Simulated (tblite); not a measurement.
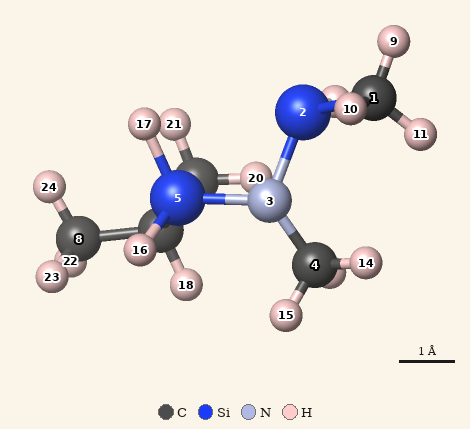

Fig. 1: The starting structure (ball-and-stick view, seen at a tilt; atoms are numbered from 1 in the order of the input). Bond lengths as drawn: C–C 1.53 to 1.54 Å, C–H 1.09 to 1.11 Å, C–N 1.45 Å, C–Si 1.86 to 1.91 Å, H–Si 1.47 to 1.49 Å and N–Si 1.72 Å.

C₅H₁₆NSi₂ (charge −1): geometry relaxation (part 1 of 2)

The run: geometry relaxation of C₅H₁₆NSi₂, charge −1, SMILES C[SiH-]N(C)[SiH2]C(C)C. Method and program: GFN2-xTB geometry optimisation, gas phase (tblite 0.8.0).

## Input file
```
{"job": {"xc": "GFN2-xTB", "basis": "xTB", "kind": "relax"}, "charge": -1, "multiplicity": 1}
C      3.810700     0.601700    -0.045600
Si     1.998200     0.807300    -0.405200
N      1.065500    -0.262700     0.559100
C      1.172000    -1.707200     0.477800
Si    -0.409800     0.532900     0.961000
C     -1.880000    -0.088100    -0.096200
C     -1.737500     0.204400    -1.597400
C     -3.215700     0.460700     0.411100
H      4.402400     1.302900    -0.636300
H      4.021300     0.789900     1.014700
H      4.145500    -0.407300    -0.286200
H      1.711200     0.488000    -1.813100
H      0.718400    -2.112400    -0.421400
H      2.225600    -2.035900     0.514400
H      0.679000    -2.188000     1.343300
H     -0.686100     0.195400     2.380300
H     -0.299500     2.017900     0.872800
H     -1.899600    -1.183000     0.032200
H     -2.601300    -0.187900    -2.138000
H     -0.839600    -0.272200    -2.006400
H     -1.676800     1.283400    -1.789300
H     -4.051400     0.027800    -0.164900
H     -3.380300     0.212800     1.473700
H     -3.283900     1.539400     0.308500
```

The first line tells a small driver script what to run in tblite; the rest is the geometry in Å.

Machine: 1 CPU thread, shared host.

Command:
```bash
OMP_NUM_THREADS=1 python <driver script> task.json out
```

## Log
```
step      E/eV     max force
  0    -690.79988    3.081
  1    -690.99873    1.901
  2    -691.11562    0.818
  3    -691.16378    0.726
  4    -691.18773    0.473
  5    -691.20435    0.350
  6    -691.21950    0.335
  7    -691.23809    0.520
  8    -691.26081    0.558
  9    -691.28414    0.342
 10    -691.30403    0.350
 11    -691.31927    0.274
 12    -691.32945    0.232
 13    -691.33618    0.164
 14    -691.34126    0.151
 15    -691.34606    0.187
 16    -691.35055    0.193
 17    -691.35419    0.135
 18    -691.35720    0.134
 19    -691.36003    0.124
 20    -691.36266    0.140
 21    -691.36491    0.150
 22    -691.36701    0.109
 23    -691.36920    0.124
 24    -691.37131    0.122
 25    -691.37306    0.136
 26    -691.37446    0.134
 27    -691.37578    0.095
 28    -691.37700    0.075
 29    -691.37800    0.081
 30    -691.37885    0.084
 31    -691.37979    0.074
 32    -691.38094    0.107
 33    -691.38213    0.101
 34    -691.38306    0.066
 35    -691.38376    0.063
 36    -691.38447    0.073
 37    -691.38522    0.065
 38    -691.38585    0.067
 39    -691.38641    0.062
 40    -691.38705    0.072
 41    -691.38790    0.097
 42    -691.38882    0.084
 43    -691.38956    0.077
 44    -691.39012    0.071
 45    -691.39073    0.076
 46    -691.39156    0.094
 47    -691.39247    0.074
 48    -691.39325    0.062
 49    -691.39398    0.067
 50    -691.39495    0.104
 51    -691.39639    0.140
 52    -691.39831    0.137
 53    -691.40049    0.120
 54    -691.40298    0.092
 55    -691.40620    0.139
 56    -691.41058    0.181
 57    -691.41500    0.172
 58    -691.41798    0.126
 59    -691.41964    0.281
 60    -691.42500    0.139
 61    -691.42836    0.142
 62    -691.43243    0.175
 63    -691.43611    0.143
 64    -691.43998    0.141
 65    -691.44329    0.125
 66    -691.44585    0.090
 67    -691.44752    0.128
 68    -691.44922    0.102
 69    -691.45107    0.101
 70    -691.45375    0.146
 71    -691.45541    0.134
 72    -691.45757    0.091
 73    -691.45886    0.094
 74    -691.46011    0.088
 75    -691.46135    0.102
 76    -691.46272    0.090
 77    -691.46397    0.058
 78    -691.46501    0.057
 79    -691.46591    0.063
 80    -691.46686    0.068
 81    -691.46780    0.068
 82    -691.46854    0.066
 83    -691.46902    0.047
 84    -691.46934    0.030
 85    -691.46960    0.029
 86    -691.46990    0.036
 87    -691.47029    0.053
 88    -691.47082    0.057
 89    -691.47143    0.053
 90    -691.47194    0.045
 91    -691.47232    0.045
 92    -691.47264    0.041
 93    -691.47297    0.034
 94    -691.47326    0.035
 95    -691.47347    0.036
 96    -691.47366    0.037
 97    -691.47386    0.032
 98    -691.47410    0.034
 99    -691.47430    0.032
100    -691.47445    0.033
101    -691.47456    0.027
102    -691.47468    0.027
103    -691.47482    0.028
104    -691.47498    0.034
105    -691.47513    0.031
106    -691.47527    0.026
107    -691.47541    0.029
108    -691.47557    0.029
109    -691.47574    0.029
110    -691.47588    0.022
111    -691.47598    0.018
112    -691.47607    0.021
113    -691.47618    0.027
114    -691.47631    0.025
115    -691.47645    0.029
116    -691.47658    0.024
117    -691.47670    0.023
118    -691.47680    0.021
119    -691.47689    0.021
120    -691.47695    0.017
121    -691.47701    0.018
122    -691.47710    0.024
123    -691.47723    0.029
124    -691.47740    0.031
125    -691.47761    0.029
126    -691.47783    0.039
127    -691.47815    0.049
128    -691.47873    0.076
129    -691.47986    0.103
130    -691.48099    0.107
131    -691.47153    0.439
132    -691.48280    0.089
133    -691.48369    0.077
134    -691.46521    0.610
135    -691.48590    0.046
136    -691.48734    0.069
137    -691.46902    0.536
138    -691.48974    0.060
139    -691.49128    0.065
140    -691.47552    0.503
141    -691.49389    0.078
142    -691.49555    0.093
143    -691.48313    0.494
144    -691.49913    0.104
145    -691.50131    0.120
146    -691.49274    0.448
147    -691.50736    0.130
148    -691.51053    0.130
149    -691.51015    0.410
150    -691.52057    0.098
151    -691.52392    0.095
152    -691.52940    0.164
153    -691.53262    0.118
154    -691.53529    0.112
155    -691.54142    0.133
156    -691.54543    0.135
157    -691.54813    0.111
158    -691.55147    0.116
159    -691.55407    0.086
160    -691.55613    0.094
161    -691.55814    0.095
162    -691.56090    0.108
163    -691.56306    0.109
164    -691.56519    0.090
165    -691.56731    0.082
166    -691.56957    0.103
167    -691.57166    0.091
168    -691.57357    0.077
169    -691.57465    0.058
170    -691.57543    0.045
171    -691.57620    0.059
172    -691.57673    0.066
173    -691.57716    0.057
174    -691.57763    0.048
175    -691.57831    0.062
176    -691.57923    0.096
177    -691.58031    0.107
178    -691.58133    0.084
179    -691.58223    0.061
180    -691.58304    0.060
181    -691.58377    0.061
182    -691.58443    0.068
183    -691.58502    0.053
184    -691.58557    0.054
185    -691.58616    0.056
186    -691.58670    0.043
187    -691.58709    0.051
188    -691.58742    0.040
189    -691.58777    0.048
190    -691.58819    0.039
191    -691.58840    0.031
192    -691.58858    0.022
193    -691.58871    0.023
194    -691.58884    0.019
195    -691.58894    0.021
196    -691.58902    0.024
197    -691.58910    0.027
198    -691.58918    0.027
199    -691.58926    0.022
200    -691.58933    0.019
201    -691.58941    0.025
202    -691.58951    0.024
203    -691.58963    0.021
204    -691.58976    0.021
205    -691.58988    0.019
206    -691.59000    0.027
207    -691.59011    0.025
208    -691.59020    0.017
209    -691.59027    0.018
210    -691.59032    0.017
211    -691.59039    0.017
212    -691.59047    0.017
213    -691.59054    0.017
214    -691.59059    0.014
215    -691.59063    0.012
216    -691.59067    0.012
217    -691.59070    0.013
218    -691.59074    0.011
219    -691.59078    0.015
220    -691.59083    0.017
221    -691.59090    0.015
222    -691.59096    0.014
223    -691.59102    0.016
224    -691.59107    0.017
225    -691.59112    0.018
226    -691.59117    0.019
227    -691.59122    0.014
228    -691.59127    0.017
229    -691.59132    0.019
230    -691.59138    0.015
231    -691.59142    0.014
232    -691.59145    0.013
233    -691.59148    0.012
234    -691.59150    0.013
235    -691.59153    0.013
236    -691.59155    0.010
237    -691.59157    0.009
238    -691.59159    0.009
239    -691.59161    0.008
240    -691.59162    0.008
241    -691.59163    0.008
242    -691.59165    0.007
243    -691.59166    0.008
244    -691.59167    0.008
245    -691.59168    0.008
246    -691.59169    0.008
247    -691.59170    0.007
248    -691.59171    0.008
249    -691.59172    0.005
250    -691.59173    0.006
251    -691.59174    0.005
252    -691.59175    0.006
253    -691.59175    0.005
254    -691.59176    0.005
255    -691.59176    0.004
256    -691.59177    0.005
257    -691.59177    0.005
258    -691.59178    0.004
259    -691.59178    0.004
260    -691.59178    0.004
261    -691.59179    0.004
262    -691.59179    0.004
263    -691.59180    0.005
264    -691.59180    0.005
265    -691.59181    0.004
266    -691.59181    0.004
267    -691.59182    0.006
268    -691.59182    0.008
269    -691.59183    0.009
270    -691.59184    0.009
271    -691.59186    0.007
272    -691.59188    0.011
273    -691.59191    0.014
274    -691.59195    0.017
275    -691.59200    0.018
276    -691.59206    0.023
277    -691.59212    0.018
278    -691.59220    0.019
279    -691.59225    0.016
280    -691.59231    0.013
281    -691.59235    0.014
282    -691.59241    0.023
283    -691.59246    0.026
284    -691.59253    0.026
285    -691.59261    0.028
286    -691.59272    0.023
287    -691.59284    0.029
288    -691.59297    0.036
289    -691.59307    0.029
290    -691.59316    0.027
291    -691.59324    0.024
292    -691.59334    0.018
293    -691.59342    0.016
294    -691.59350    0.022
295    -691.59358    0.025
296    -691.59370    0.032
297    -691.59385    0.037
298    -691.59405    0.033
299    -691.59424    0.032
300    -691.59448    0.034
301    -691.59475    0.042
302    -691.59507    0.039
303    -691.59534    0.036
304    -691.59560    0.032
305    -691.59581    0.029
306    -691.59601    0.034
307    -691.59619    0.038
308    -691.59641    0.033
309    -691.59666    0.025
310    -691.59679    0.027
311    -691.59693    0.025
312    -691.59706    0.029
313    -691.59720    0.027
314    -691.59732    0.021
315    -691.59741    0.019
316    -691.59749    0.022
317    -691.59756    0.021
318    -691.59762    0.014
319    -691.59767    0.012
320    -691.59770    0.013
321    -691.59773    0.016
322    -691.59775    0.016
323    -691.59778    0.012
324    -691.59781    0.011
325    -691.59786    0.016
326    -691.59790    0.020
327    -691.59795    0.016
328    -691.59799    0.015
329    -691.59802    0.015
330    -691.59806    0.015
331    -691.59809    0.014
332    -691.59812    0.013
333    -691.59814    0.010
334    -691.59816    0.008
335    -691.59818    0.008
336    -691.59820    0.011
337    -691.59822    0.013
338    -691.59824    0.011
339    -691.59826    0.010
340    -691.59827    0.011
341    -691.59829    0.011
342    -691.59830    0.010
343    -691.59832    0.009
344    -691.59833    0.009
345    -691.59834    0.007
346    -691.59834    0.005
347    -691.59835    0.005
348    -691.59835    0.007
349    -691.59836    0.007
350    -691.59836    0.005
351    -691.59837    0.006
352    -691.59837    0.006
353    -691.59838    0.007
354    -691.59839    0.007
355    -691.59839    0.005
356    -691.59840    0.004
357    -691.59840    0.004
358    -691.59840    0.004
359    -691.59841    0.005
360    -691.59841    0.004
361    -691.59841    0.003
362    -691.59841    0.003
363    -691.59842    0.005
364    -691.59842    0.005
365    -691.59842    0.004
366    -691.59842    0.004
367    -691.59842    0.004
368    -691.59843    0.005
369    -691.59843    0.005
370    -691.59843    0.005
371    -691.59844    0.005
372    -691.59844    0.004
373    -691.59844    0.003
374    -691.59845    0.004
375    -691.59845    0.003
```

## Trajectory as extended XYZ (Å, eV, eV/Å), 12 frames, from step=0 to step=375
```
24
Properties=species:S:1:pos:R:3:forces:R:3 step=0 energy=-690.79988
C     3.8107    0.6017   -0.0456    0.7960  -0.5740   0.2030
Si    1.9982    0.8073   -0.4052   -0.5890   2.9510  -0.6610
N     1.0655   -0.2627    0.5591   -1.2180  -1.2550   0.8710
C     1.1720   -1.7072    0.4778    0.2850   0.1510   0.8110
Si   -0.4098    0.5329    0.9610    1.0270   0.4250  -0.4110
C    -1.8800   -0.0881   -0.0962   -0.1470   0.1490   0.0150
C    -1.7375    0.2044   -1.5974    0.1730   0.0140   0.3340
C    -3.2157    0.4607    0.4111   -0.2700  -0.4580   0.0860
H     4.4024    1.3029   -0.6363   -0.0990  -0.1300   0.0660
H     4.0213    0.7899    1.0147    0.0270  -0.0930  -0.3290
H     4.1455   -0.4073   -0.2862    0.4740  -0.1620   0.0690
H     1.7112    0.4880   -1.8131    0.2760  -0.6670  -0.3990
H     0.7184   -2.1124   -0.4214   -0.1440  -0.1430  -0.3910
H     2.2256   -2.0359    0.5144   -0.2110   0.2560  -0.1370
H     0.6790   -2.1880    1.3433   -0.0230   0.1190  -0.1460
H    -0.6861    0.1954    2.3803   -0.3000  -0.1690   0.0430
H    -0.2995    2.0179    0.8728   -0.2760  -0.6710   0.1130
H    -1.8996   -1.1830    0.0322   -0.1110   0.1380  -0.1160
H    -2.6013   -0.1879   -2.1380   -0.0690  -0.0260  -0.0860
H    -0.8396   -0.2722   -2.0064   -0.1630   0.2250   0.2010
H    -1.6768    1.2834   -1.7893    0.0710  -0.3190   0.1480
H    -4.0514    0.0278   -0.1649    0.1310   0.0820   0.1580
H    -3.3803    0.2128    1.4737    0.1570   0.0770  -0.4180
H    -3.2839    1.5394    0.3085    0.2000   0.0810  -0.0220
24
Properties=species:S:1:pos:R:3:forces:R:3 step=34 energy=-691.38306
C     3.7831    0.5317   -0.0946   -0.0100  -0.0060   0.0000
Si    1.9604    0.9649   -0.5824   -0.0090  -0.0070  -0.0650
N     1.0383   -0.1372    0.5209    0.0080  -0.0550   0.0140
C     1.2703   -1.5487    0.4917   -0.0070  -0.0430   0.0130
Si   -0.4638    0.4708    0.9840    0.0340  -0.0200  -0.0100
C    -1.9517   -0.1117   -0.0780    0.0120   0.0040   0.0080
C    -1.7161    0.2261   -1.5417   -0.0100  -0.0040   0.0090
C    -3.2714    0.4726    0.4076    0.0060  -0.0110  -0.0170
H     4.4685    1.1657   -0.6608   -0.0330   0.0060  -0.0080
H     3.9628    0.7358    0.9622   -0.0030   0.0160  -0.0010
H     4.0941   -0.5018   -0.2769   -0.0160  -0.0070  -0.0190
H     1.8573    0.1053   -1.8430    0.0380   0.0370   0.0230
H     0.8579   -2.0224   -0.4168    0.0010   0.0090   0.0050
H     2.3422   -1.7613    0.5077   -0.0170   0.0470   0.0350
H     0.8076   -2.0482    1.3533    0.0190  -0.0070   0.0210
H    -0.8306   -0.0632    2.3356   -0.0100   0.0070   0.0030
H    -0.4369    1.9282    1.0131    0.0010  -0.0320   0.0160
H    -2.0277   -1.2053   -0.0012    0.0130   0.0120   0.0170
H    -2.5140   -0.1653   -2.1814   -0.0130   0.0260  -0.0140
H    -0.7703   -0.1935   -1.8751   -0.0040   0.0220   0.0120
H    -1.6580    1.3049   -1.6763   -0.0090  -0.0090   0.0020
H    -4.1159    0.0838   -0.1688   -0.0230   0.0330  -0.0090
H    -3.4370    0.2307    1.4576    0.0190  -0.0020  -0.0220
H    -3.2613    1.5579    0.3119    0.0160  -0.0150  -0.0120
24
Properties=species:S:1:pos:R:3:forces:R:3 step=68 energy=-691.44922
C     3.5630    0.6715   -0.3223   -0.0030   0.0140   0.0320
Si    1.6645    0.7098   -0.6941    0.0170   0.0070  -0.0310
N     1.0170   -0.4413    0.5199   -0.0490  -0.0290   0.0440
C     1.5236   -1.7239    0.8836    0.0330  -0.0260   0.0600
Si   -0.4961    0.1699    0.9538   -0.0130  -0.0150   0.0100
C    -1.9860   -0.0714   -0.2226    0.0620   0.0160  -0.0360
C    -1.6965    0.4303   -1.6254    0.0040   0.0300  -0.0510
C    -3.2026    0.6411    0.3496    0.0430  -0.0510  -0.0120
H     4.0855    1.3643   -0.9838   -0.0350  -0.0120  -0.0120
H     3.7606    1.0004    0.6984    0.0310  -0.0190   0.0080
H     4.0378   -0.3054   -0.4508   -0.0370   0.0310   0.0260
H     1.7089   -0.1933   -1.9278   -0.0080  -0.0510  -0.0010
H     1.3763   -2.4877    0.0996    0.0250   0.0740  -0.0340
H     2.5964   -1.6623    1.0921    0.0540  -0.0010  -0.0620
H     1.0355   -2.0957    1.7922   -0.0480   0.0130   0.0140
H    -0.9689   -0.6156    2.1530   -0.0080   0.0390   0.0070
H    -0.4597    1.5825    1.3546    0.0220  -0.0570   0.0170
H    -2.2133   -1.1446   -0.2860   -0.0190   0.0510   0.0030
H    -2.4728    0.1451   -2.3418   -0.0980  -0.0070   0.0290
H    -0.7458    0.0468   -1.9791    0.0070  -0.0370  -0.0040
H    -1.6229    1.5148   -1.6169    0.0310   0.0490  -0.0090
H    -4.0822    0.5402   -0.2933    0.0130  -0.0110  -0.0110
H    -3.4505    0.2418    1.3318   -0.0090   0.0090   0.0210
H    -2.9835    1.7022    0.4641   -0.0180  -0.0170  -0.0060
```

The GFN2-xTB geometry optimisation behind this (24 atoms in its input) needed 6.2 s of wall time on one thread of Arm Neoverse N1. The machine was shared with other jobs.
